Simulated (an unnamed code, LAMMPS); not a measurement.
# Free surface of aqueous H3O+ and triflate, 4.3 mol of acid per kg of water at 360 K (153 atoms): cost and accuracy of settings, part 2 of 4

Aim: see how far forces, energy and gap of free surface of aqueous H3O+ and triflate, 4.3 mol of acid per kg of water at 360 K (153 atoms) move when the settings change, and what each change costs. A setting counts as converged where the r.m.s. difference of forces stays under 1 % of the r.m.s. force.

unnamed code; Kohn-Sham DFT, PBE+D4, PAW (set soft_2), plane waves.

The cell: 51 O, 3 S, 3 C, 9 F and 87 H. The network of contacts between molecules at the start is that of the classical potential that made the cell. Beside vacuum, support functions can miss their usual error bounds without a warning. Only the Γ point is sampled in the main run, in a cell whose shortest periodic width is 12 Å.

So far. Step 3 (Plane-wave single point): The r.m.s. force component of 0.76 eV/Å sets the scale for the differences below.

## (4) Isolated slab (cell lengthened by the program)

Periodic images along the normal couple through the vacuum; this run cuts them off.

Contents of input.yaml:

```yaml
crystal:
  lattice:
    - [11.723, 0.0, 0.0]
    - [0.0, 11.723, 0.0]
    - [0.0, 0.0, 21.81701]
  atoms:
    [... the 153 atom lines of step 3 ...]
  periodic: [true, true, false]
kpoints:
  mp_grid: { grid: [1, 1, 1] }
hamiltonian:
  xc: pbe
  dispersion: d4
scf:
  occupations: { method: fixed }
output:
  forces: true
  populations: intrinsic
  dos:
    method: { smearing: { sigma: 0.08 } }
    de: 0.1
    projected: { site_lists: { C: [C], F: [F], H: [H], O: [O], S: [S] } }
  eigenvalues: true
  write_density: true
  write_potential: true
  volumetric_format: npy
```

Command:

```bash
$ dft run input.yaml --threads 8 --pin off --max-ram 15872MiB --backend cpu --events-out ev --progress --plain --runs-dir out
```

The program printed:

```text
Warning: crystal.periodic: the lattice vector that does not repeat stood 0.000° off the slab's normal, 21.817 Å along it as the deck builds it. The run solves the slab on a vector along the normal, 51.336 Å long, with every atom where it was (on the deck's vector they left 8.05 Å outside them, and the widest stretch free of ions among them is 0.77 Å). [...]
crystal.periodic: the lattice vector that does not repeat stood 0.000° off the slab's normal, 21.817 Å along it as the deck builds it. The run solves the slab on a vector along the normal, 51.336 Å long, with every atom where it was (on the deck's vector they left 8.05 Å outside them, [...]
[...]
Crystal: 153 atoms, lattice volume = 7055.058 Å³
Basis set: ecut = 420 eV, 137907 PW (Γ), exchange–correlation on 160×160×720 points (8 copies of the dense FFT grid, shifted against one another)
Bands: 396, of which v1, the nominal top of the filled ones, is band 243 counted from 1 (242 counted from 0)
Symmetry: 1 space group operations
[...]
k-points: 1
[...]
SCF iter   1: F=—  HF=-41059.052347 eV  |F-HF|=—  |Δ(HF+E_count)|=         —  Δρ=2.03e-3  dr2=6.04e-1  ethr=1.77e-3  ⟨swp⟩=5.0  Hψ=1548  notcnv=0  defer=151
[...]
SCF iter   8: F=—  HF=-41058.779614 eV  |F-HF|=—  |Δ(HF+E_count)|=   1.99e-6  Δρ=3.46e-6  dr2=4.72e-7  ethr=1.15e-9  ⟨swp⟩=2.0  Hψ=487  notcnv=0  defer=148
SCF iter   9: F=-41058.779614 eV  HF=-41058.779614 eV  |F-HF|=2.74e-9  |Δ(HF+E_count)|=   2.59e-7  Δρ=1.39e-6  dr2=7.36e-8  ethr=2.06e-11  ⟨swp⟩=54.0  Hψ=5750  notcnv=0
SCF 1 converged in 9 iterations: F = -41058.779614 eV  dr2 = 7.36e-8
[...]
SCF converged after 9 iterations
Free energy (F): -41058.779614 eV
[...]
Internal energy: -41058.779614 eV  (E = F + TS)
E sigma→0 (E₀):  -41058.779614 eV
Fermi energy:    -5.615862 eV
[...]
Σ components = -41058.779614   (vs F -41058.779614, Δ=0.00e0)
--- Forces (eV/Å), atoms counted from 1 ---
  atom   1  O     -0.53861080    -0.60485908     1.37173209
  atom   2  S     -1.22518407     1.86266071    -1.25924788
  atom   3  O      0.78777081    -0.87594243    -0.29094824
  atom   4  O      0.44877737    -0.30658578     0.84278682
[...]
atom 153  H     -0.75831392     0.26055095    -1.26019812
  max |Σ_I F_I| component: 1.42e-4 eV/Å
--- Band table (eV) ---
[...]
° read free of the cell's end (the report's vacuum.weakly_bound_levels)
  °? not known for the slab's own: over its row's bound_up_to_ev there, or no deeper under its free states than its continued_xc_part_ev in size
--- intrinsic populations: 153 sites ---
  site symbol       q [e]
     0      O      6.8542
     1      S      3.7651
     2      O      6.8401
[...]
152      H      0.6036
  spilling = 0.000000 (of n_electrons = 486.000000)
```

Run time: 38 s. Hardware: 8 threads of Intel Xeon Platinum 8559C (Emerald Rapids), shared host; peak memory 7.9 GiB; 4.6 min of CPU time.

The program notes that it set the height of the cell itself.

Forces differ from the reference by 23 meV/Å r.m.s., 3.0 % of their size; the energy by +0.35 meV/atom and the gap by -0.41 eV. It took 38 s and 9 cycles; the reference's time can't be set against it, since the two runs asked for unlike analyses.

Numbers from this run:

* free energy: -41058.7796 eV
* free energy per atom: -268.3580 eV/atom
* SCF cycles: 9
* r.m.s. force component: 0.7569 eV/Å
* longest force: 4.212 eV/Å
* Fermi energy: -5.616 eV
* gap (highest filled to lowest empty level): 3.029 eV
* potential 4.5 Å over the upper face: 6.269 eV
* potential 4.5 Å under the lower face: 4.963 eV

Length of the force by element and coordination:

```csv
element,coordination,atoms,mean length of the force (eV/Å),spread,least,most
C,all,3,3.19,0.798,2.27,4.21
F,all,9,1.60,0.689,0.829,2.93
H,all,87,1.09,0.349,0.256,2.06
O,all,51,0.969,0.495,0.286,2.21
O,1,9,1.51,0.466,0.867,2.21
O,2,39,0.779,0.329,0.286,1.59
O,3,3,1.82,0.177,1.68,2.07
S,all,3,3.05,0.362,2.56,3.42
```

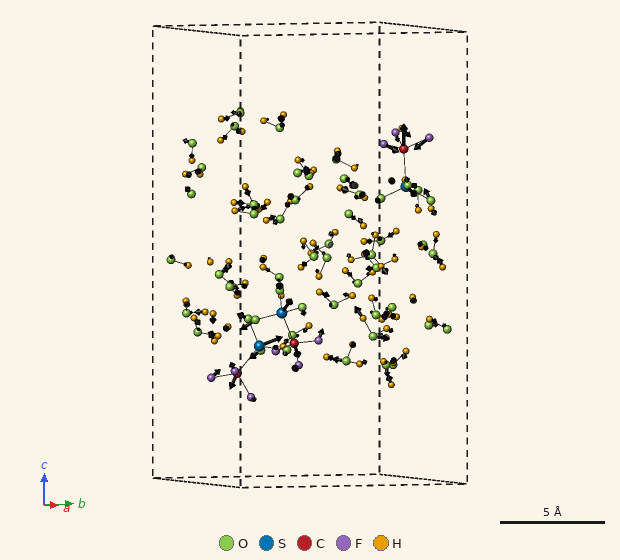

Forces as arrows; the longest in the cell is 4.21 eV/Å. Bonds to atoms that aren't drawn are left out. Some periodic images of atoms are drawn too.

Intrinsic-atomic-orbital charges by element and coordination:

```csv
element,coordination,atoms,mean charge (e),spread,least,most
C,all,3,0.574,0.0036,0.570,0.579
F,all,9,-0.265,0.0173,-0.289,-0.228
H,all,87,0.391,0.0191,0.359,0.447
O,all,51,-0.786,0.075,-0.928,-0.560
O,1,9,-0.884,0.0339,-0.928,-0.826
O,2,39,-0.781,0.0337,-0.858,-0.704
O,3,3,-0.567,0.0067,-0.576,-0.560
S,all,3,2.25,0.0208,2.23,2.28
```

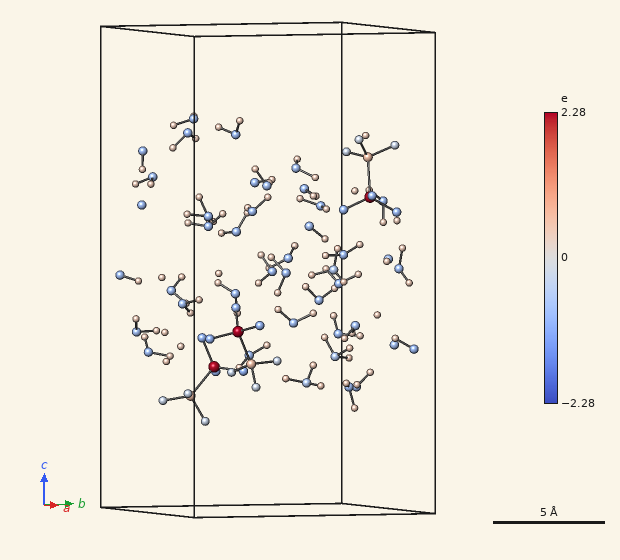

Atoms coloured by intrinsic-atomic-orbital charge. Bonds to atoms that aren't drawn are left out. Some periodic images of atoms are drawn too.

States in the cell by windows of 1 eV, zero at the Fermi level; the larger projections on atomic orbitals stand beside the total:

```csv
from (eV),to (eV),total,O p,H s,F p
-10,-9,21.3,8.4,2.9,5.4
-9,-8,26.8,17.7,6.8,0.5
-8,-7,36.2,24.6,9.1,0.5
-7,-6,40.9,19.5,4.6,13.1
-6,-5,26.4,10.1,0.9,14.0
-5,-4,44.3,32.8,2.4,5.3
-4,-3,47.2,39.6,1.6,1.5
-3,-2,45.6,43.4,0.5,0.2
-2,-1,42.4,41.6,0.2,0.0
-1,0,7.2,7.1,0.0,0.0
0,1,0.8,0.8,0.0,0.0
1,2,0.0,0.0,0.0,0.0
2,3,0.8,0.0,0.5,0.0
3,4,7.3,0.7,2.7,0.4
4,5,23.8,2.4,6.8,1.4
```

The curve was stored every 0.10 eV, coarse against its broadening of 0.08 eV, so these counts are rough.

With fixed occupations the program's Fermi level is the highest filled level; weight inside the gap is the broadening of levels at its edges.

Between -26 and -10 eV lie 135 more states.

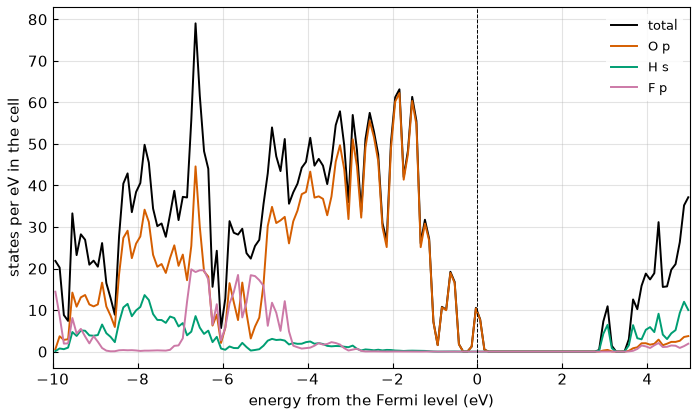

Total and projected density of states, with the broadening of the input.

The levels nearest the highest filled one (over half full), pooled over k-points and spins:

```csv
level less the highest filled one (eV),occupation
-1.18,2
-1.11,2
-0.802,2
-0.620,2
-0.567,2
0,2
3.03,0
3.67,0
3.84,0
3.96,0
4.06,0
4.20,0
```

Planar average of the electrostatic potential energy along the normal, with the Fermi level as zero, after a running mean with a triangular window 4 Å wide at its base:

```csv
height (Å),potential energy (eV)
0.0,4.96
2.0,4.96
4.1,4.24
6.1,1.16
8.1,0.50
10.3,1.72
12.3,2.51
14.4,1.64
16.4,3.30
18.4,5.22
20.5,6.26
22.5,6.27
24.5,6.27
26.7,6.27
28.7,6.27
30.7,6.27
32.8,6.27
34.8,6.26
36.8,5.67
38.9,4.98
40.9,4.96
43.1,4.96
45.1,4.96
47.1,4.96
49.2,4.96
51.2,4.96
```

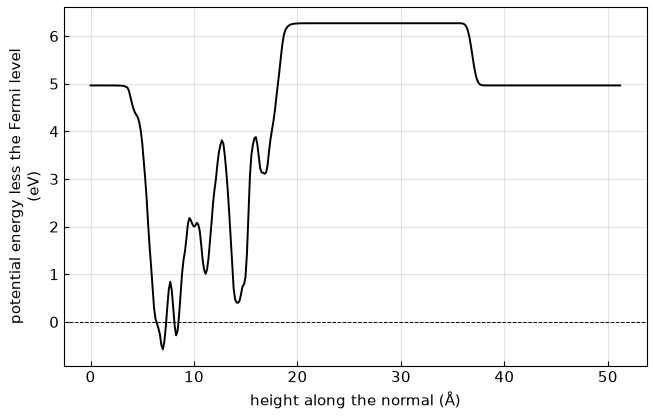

Planar average of the electrostatic potential energy; the dashed line is the Fermi level.

## (5) Own harder PAW set (1050 eV)

Another set of potentials is tried, to see how much of the result hangs on them. Both sets freeze the same number of core electrons. Besides, the cutoff goes from 420 to 1050 eV.

This step: Kohn-Sham DFT, PBE+D4, PAW (dft set), plane waves (unnamed code).

Edit input.yaml of step 4 so:

```diff
@@ -7,3 +7,2 @@
     [... the 153 atom lines of step 3 ...]
-  periodic: [true, true, false]
 kpoints:
@@ -13,2 +12,3 @@
   dispersion: d4
+  pseudopotentials: { kind: paw, source: dft }
 scf:
@@ -17,3 +17,3 @@
   forces: true
-  populations: intrinsic
+  populations: true
   dos:
@@ -23,4 +23 @@
   eigenvalues: true
-  write_density: true
-  write_potential: true
-  volumetric_format: npy
```

The program printed:

```text
[...]
Crystal: 153 atoms, lattice volume = 2998.284 Å³
Basis set: ecut = 1050 eV, 231679 PW (Γ), exchange–correlation on 288×288×540 points (8 copies of the dense FFT grid, shifted against one another)
Bands: 396, of which v1, the nominal top of the filled ones, is band 243 counted from 1 (242 counted from 0)
Symmetry: 1 space group operations
[...]
k-points: 1
[...]
SCF iter   1: F=—  HF=-41133.718008 eV  |F-HF|=—  |Δ(HF+E_count)|=         —  Δρ=9.81e-2  dr2=2.56e2  ethr=3.10e-3  ⟨swp⟩=4.0  Hψ=1630  notcnv=0  defer=151
[...]
SCF iter  11: F=—  HF=-41059.332080 eV  |F-HF|=—  |Δ(HF+E_count)|=   2.34e-7  Δρ=2.84e-6  dr2=1.54e-7  ethr=2.06e-11  ⟨swp⟩=24.0  Hψ=3983  notcnv=0
SCF iter  12: F=-41059.332080 eV  HF=-41059.332080 eV  |F-HF|=3.73e-9  |Δ(HF+E_count)|=   3.54e-9  Δρ=8.38e-7  dr2=1.10e-8  ethr=2.06e-11  ⟨swp⟩=5.0  Hψ=1172  notcnv=0
SCF 1 converged in 12 iterations: F = -41059.332080 eV  dr2 = 1.10e-8
[...]
SCF converged after 12 iterations
the last check of whether an eigenvalue changes by more than its tolerance under the output density was not made (no_room)
Free energy (F): -41059.332080 eV
[...]
Internal energy: -41059.332080 eV  (E = F + TS)
E sigma→0 (E₀):  -41059.332080 eV
Fermi energy:    -3.102421 eV
[...]
Σ components = -41059.332080   (vs F -41059.332080, Δ=0.00e0)
--- Forces (eV/Å), atoms counted from 1 ---
  atom   1  O     -0.54086400    -0.63759994     1.43006161
  atom   2  S     -1.23435049     1.87614079    -1.35685638
  atom   3  O      0.80706548    -0.85850639    -0.23279870
  atom   4  O      0.43663460    -0.31406772     0.87955857
[...]
atom 153  H     -0.77115285     0.25048579    -1.29273272
  max |Σ_I F_I| component: 5.11e-5 eV/Å
--- Band table (eV) ---
[...]
--- Löwdin populations: 153 sites ---
  site symbol       q [e]
     0      O      6.7241
     1      S      3.6914
     2      O      6.7059
[...]
152      H      0.5957
  spilling = 0.012873 (of n_electrons = 486.000000)
```

The job ended after 67 s (8 threads; peak memory 14 GiB; 8 min of CPU time).

Keys that differ from the reference: hamiltonian.pseudopotentials.kind = "paw" and hamiltonian.pseudopotentials.source = "dft".

Forces differ from the reference by 13 meV/Å r.m.s., 1.7 % of their size; the gap by +0.0063 eV. It took 67 s and 12 cycles; the reference's time can't be set against it, since the two runs asked for unlike analyses.

## (6) Support functions low

With localised support functions most steps grow linearly with size, though the diagonalisation grows faster unless the density matrix is cut; this run measures error and cost at this size.

This step: Kohn-Sham DFT, PBE+D4, PAW (set soft_2), localised support functions (low) (unnamed code).

Edit input.yaml of step 5 so:

```diff
@@ -12,5 +12,7 @@
   dispersion: d4
-  pseudopotentials: { kind: paw, source: dft }
 scf:
   occupations: { method: fixed }
+  eigensolver: { kind: { support_functions: { accuracy: low } } }
+  mixing: { beta: 0.2 }
+  max_iter: 150
 output:
```

The program printed:

```text
Warning: scf.eigensolver.kind.support_functions: disabling space-group detection — the functions' gradient is summed over unrotated k-points, so no spatial operation reduces the k-mesh or symmetrises the density; time reversal is kept, so that k and −k are solved as one point where they differ and the mesh holds both, and exact exchange and, on two spinor components, a DFT+U term hold to it where the run has them: [...]
settings of this run that can trade accuracy for cost: scf.eigensolver.kind.support_functions; scf.eigensolver.kind.support_functions.accuracy: low [...]
[...]
Crystal: 153 atoms, lattice volume = 2998.284 Å³
Basis set: ecut = 420 eV, 58649 PW (Γ), exchange–correlation on 180×180×360 points (8 copies of the dense FFT grid, shifted against one another)
Bands: 292, of which v1, the nominal top of the filled ones, is band 243 counted from 1 (242 counted from 0)
Symmetry: 1 space group operations
k-points: 1
[...]
SCF iter   1: F=—  HF=-41069.724149 eV  |F-HF|=—  |Δ(HF+E_count)|=         —  Δρ=8.29e-2  dr2=1.89e2  ethr=1.00e-1
[...]
SCF iter  15: F=—  HF=-41059.758804 eV  |F-HF|=—  |Δ(HF+E_count)|=   1.19e-3  Δρ=4.37e-5  dr2=4.56e-5  ethr=6.81e-9  κ⁻¹=4.2e-5(r=7)
SCF iter  16: F=-41059.759699 eV  HF=-41059.759702 eV  |F-HF|=2.90e-6  |Δ(HF+E_count)|=   8.98e-4  Δρ=1.54e-5  dr2=4.91e-6  ethr=6.81e-9
SCF 1 converged in 16 iterations: F = -41059.768955 eV  dr2 = 4.91e-6
[...]
output.dos: on the support functions the solved levels are converged up to 6.255 eV from the Fermi level, so that the curves end at 5.729 eV, below the run's highest bands: a larger scf.n_extra_bands or scf.max_iter (beside forces or a stress its default or more) can extend them
SCF converged after 16 iterations
Stability not checked: this state was not tested for a lower state beside it, because the mixer in use, unlike msr1, does not test its closes by its own steps (another_mixer; see scf.mixing.algorithm and scf.lower_state_search)
Free energy (F): -41059.768955 eV
[...]
Internal energy: -41059.768955 eV  (E = F + TS)
E sigma→0 (E₀):  -41059.768955 eV
Fermi energy:    -3.097557 eV
[...]
Σ components = -41059.768955   (vs F -41059.768955, Δ=0.00e0)
--- Forces (eV/Å), atoms counted from 1 ---
  atom   1  O     -0.54052874    -0.63264019     1.42709582
  atom   2  S     -1.22997783     1.86982090    -1.36194890
  atom   3  O      0.80510363    -0.85734443    -0.23290456
  atom   4  O      0.43762000    -0.31313789     0.88029311
[...]
atom 153  H     -0.77037913     0.25242011    -1.29280613
  max |Σ_I F_I| component: 3.79e-3 eV/Å
--- Band table (eV) ---
[...]
--- Löwdin populations: 153 sites ---
  site symbol       q [e]
     0      O      6.7167
     1      S      3.7062
     2      O      6.6977
[...]
152      H      0.5964
  spilling = 0.012755 (of n_electrons = 486.000000)
[...]
```

It took 1.8 min on 8 threads; peak memory 6.7 GiB.

The program notes that the band table was not solved further than the SCF left it and it switched symmetry off.

Keys that differ from the reference: support_functions.accuracy = "low", scf.max_iter = 150 and scf.mixing.beta = 0.2.

Forces differ from the reference by 12 meV/Å r.m.s., 1.6 % of their size, over a tolerance of 1 %; the energy by -6.1 meV/atom. It took 1.8 min and 16 cycles; the reference's time can't be set against it, since the two runs asked for unlike analyses.

## (7) Cutoff 350 eV

The basis is cut, and this run measures the price in accuracy. It goes from 420 to 350 eV.

This step: Kohn-Sham DFT, PBE+D4, PAW (set soft_2), plane waves (unnamed code).

input.yaml, the sections that differ from step 6:

```yaml
scf:
  occupations: { method: fixed }
output:
  forces: true
  populations: true
  dos:
    method: { smearing: { sigma: 0.1 } }
    de: 0.1
    projected: { site_lists: { C: [C], F: [F], H: [H], O: [O], S: [S] } }
  eigenvalues: true
basis:
  ecutwfc: "350 eV"
# crystal, kpoints, hamiltonian: as in step 6
```

The program printed:

```text
Warning: basis.ecutwfc = 350 eV is below the records' recommended 420 eV, and the density's cutoff is lower with it unless basis.ecutrho_ratio is high enough to keep the records' density cutoff: compare with a run at a higher cutoff
[...]
Crystal: 153 atoms, lattice volume = 2998.284 Å³
Basis set: ecut = 350 eV, 44551 PW (Γ), exchange–correlation on 144×144×270 points (8 copies of the dense FFT grid, shifted against one another)
Bands: 396, of which v1, the nominal top of the filled ones, is band 243 counted from 1 (242 counted from 0)
Symmetry: 1 space group operations
[...]
k-points: 1
[...]
SCF iter   1: F=—  HF=-41052.297227 eV  |F-HF|=—  |Δ(HF+E_count)|=         —  Δρ=4.77e-3  dr2=5.45e-1  ethr=1.77e-3  ⟨swp⟩=5.0  Hψ=1504  notcnv=0  defer=149
[...]
SCF iter   8: F=—  HF=-41052.083787 eV  |F-HF|=—  |Δ(HF+E_count)|=   1.01e-6  Δρ=4.55e-6  dr2=3.06e-7  ethr=1.07e-9  ⟨swp⟩=2.0  Hψ=475  notcnv=0  defer=146
SCF iter   9: F=-41052.083787 eV  HF=-41052.083787 eV  |F-HF|=3.65e-8  |Δ(HF+E_count)|=   2.70e-7  Δρ=1.97e-6  dr2=7.50e-8  ethr=2.06e-11  ⟨swp⟩=20.0  Hψ=3271  notcnv=0
SCF 1 converged in 9 iterations: F = -41052.083787 eV  dr2 = 7.50e-8
[...]
SCF converged after 9 iterations
Free energy (F): -41052.083787 eV
[...]
Internal energy: -41052.083787 eV  (E = F + TS)
E sigma→0 (E₀):  -41052.083787 eV
Fermi energy:    -3.098346 eV
[...]
Σ components = -41052.083787   (vs F -41052.083787, Δ=0.00e0)
--- Forces (eV/Å), atoms counted from 1 ---
  atom   1  O     -0.53661177    -0.63269174     1.41766968
  atom   2  S     -1.23250194     1.87130176    -1.35702078
  atom   3  O      0.80151228    -0.85397864    -0.22232167
  atom   4  O      0.44693713    -0.32072542     0.87168801
[...]
atom 153  H     -0.74954502     0.26746131    -1.26396891
  max |Σ_I F_I| component: 2.89e-4 eV/Å
--- Band table (eV) ---
[...]
--- Löwdin populations: 153 sites ---
  site symbol       q [e]
     0      O      6.7207
     1      S      3.7026
     2      O      6.7017
[...]
152      H      0.5947
  spilling = 0.012563 (of n_electrons = 486.000000)
```

Wall time 11 s (8 threads); peak memory 2.9 GiB.

The program notes that the cutoff lies under the one recommended for these potentials.

Forces differ from the reference by 13 meV/Å r.m.s., 1.7 % of their size, over a tolerance of 1 %; the energy by +44 meV/atom and the gap by -0.0084 eV.

## (8) Dispersion off

The dispersion term is taken out, to show its share in the forces. Such a term doesn't depend on the density, so the levels stay.

This step: Kohn-Sham DFT, PBE, PAW (set soft_2), plane waves (unnamed code).

input.yaml, the sections that differ from step 7:

```yaml
hamiltonian:
  xc: pbe
output:
  forces: true
  populations: true
  dos:
    method: { smearing: { sigma: 0.08 } }
    de: 0.1
    projected: { site_lists: { C: [C], F: [F], H: [H], O: [O], S: [S] } }
  eigenvalues: true
# crystal, kpoints, scf: as in step 7
# basis: removed
```

The program printed:

```text
[...]
Crystal: 153 atoms, lattice volume = 2998.284 Å³
Basis set: ecut = 420 eV, 58649 PW (Γ), exchange–correlation on 160×160×300 points (8 copies of the dense FFT grid, shifted against one another)
Bands: 396, of which v1, the nominal top of the filled ones, is band 243 counted from 1 (242 counted from 0)
Symmetry: 1 space group operations
[...]
k-points: 1
[...]
SCF iter   1: F=—  HF=-41054.414711 eV  |F-HF|=—  |Δ(HF+E_count)|=         —  Δρ=3.11e-3  dr2=4.97e-1  ethr=1.77e-3  ⟨swp⟩=5.0  Hψ=1534  notcnv=0  defer=149
[...]
SCF iter   8: F=—  HF=-41054.176495 eV  |F-HF|=—  |Δ(HF+E_count)|=   1.17e-6  Δρ=4.19e-6  dr2=2.70e-7  ethr=8.27e-10  ⟨swp⟩=2.0  Hψ=488  notcnv=0  defer=146
SCF iter   9: F=-41054.176495 eV  HF=-41054.176495 eV  |F-HF|=2.92e-9  |Δ(HF+E_count)|=   2.74e-7  Δρ=1.63e-6  dr2=4.71e-8  ethr=2.06e-11  ⟨swp⟩=20.0  Hψ=3247  notcnv=0
SCF 1 converged in 9 iterations: F = -41054.176495 eV  dr2 = 4.71e-8
[...]
SCF converged after 9 iterations
Free energy (F): -41054.176495 eV
[...]
Internal energy: -41054.176495 eV  (E = F + TS)
E sigma→0 (E₀):  -41054.176495 eV
Fermi energy:    -3.097321 eV
[...]
Σ components = -41054.176495   (vs F -41054.176495, Δ=0.00e0)
--- Forces (eV/Å), atoms counted from 1 ---
  atom   1  O     -0.54042128    -0.62784896     1.43657046
  atom   2  S     -1.23817519     1.87358760    -1.30950374
  atom   3  O      0.79878476    -0.86551195    -0.22724013
  atom   4  O      0.44513703    -0.31535077     0.89283178
[...]
atom 153  H     -0.75652029     0.26048859    -1.27447217
  max |Σ_I F_I| component: 3.06e-4 eV/Å
--- Band table (eV) ---
[...]
--- Löwdin populations: 153 sites ---
  site symbol       q [e]
     0      O      6.7171
     1      S      3.7058
     2      O      6.6982
[...]
152      H      0.5962
  spilling = 0.012733 (of n_electrons = 486.000000)
```

Elapsed: 14 s, on 8 threads; peak memory 3.6 GiB; 93 s of CPU time.

Forces differ from the reference by 8.0 meV/Å r.m.s., 1.1 % of their size.

(Part 2 of 4 ends here.)

[Logs are printed without paths, hosts, clocks, repeated set-up lines and the standing remarks that a program may print on its own settings, such as how far it seeks lower states.]

[Hosts, paths, dates, database ids (printed as entryN), source tags and the programs' standing remarks are cut or masked in the printed files.]
